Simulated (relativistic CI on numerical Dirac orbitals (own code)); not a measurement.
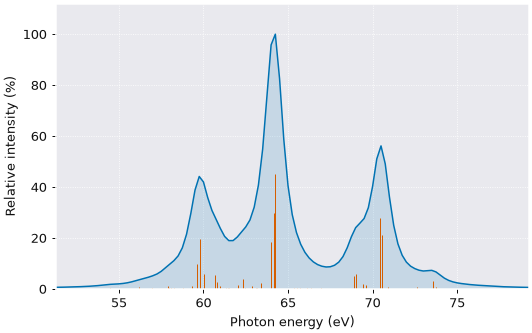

Computed core-level spectrum (absorption) of an ion of charge +2 in a field of Oh symmetry with 10Dq = 19,600 cm⁻¹. Sticks are the strongest transitions, on a scale of their own. Multiplet model: relativistic Dirac–Coulomb–Breit theory, one configuration a step, Slater integrals scaled by 0.8, 300 K, Voigt broadening (Lorentzian 1.2 eV, Gaussian 0.3 eV full widths), computed with a radial Dirac CI code.

> Identify the element and the shell or line.

M₂,₃ X-ray absorption of Fe²⁺, initial configuration [Ar] 3d⁶. The main maxima lie at 59.8 eV (44), 64.2 eV (100) and 70.5 eV (56), heights in % of the largest; the centroid is at 65.0 eV. The ground state has S = 0.02.

Note: free-ion energies, so absolute edge positions are off by a few eV from solids; core and valence shell share one n, so the strongest features autoionise and are far broader and can lie several eV off in experiment.
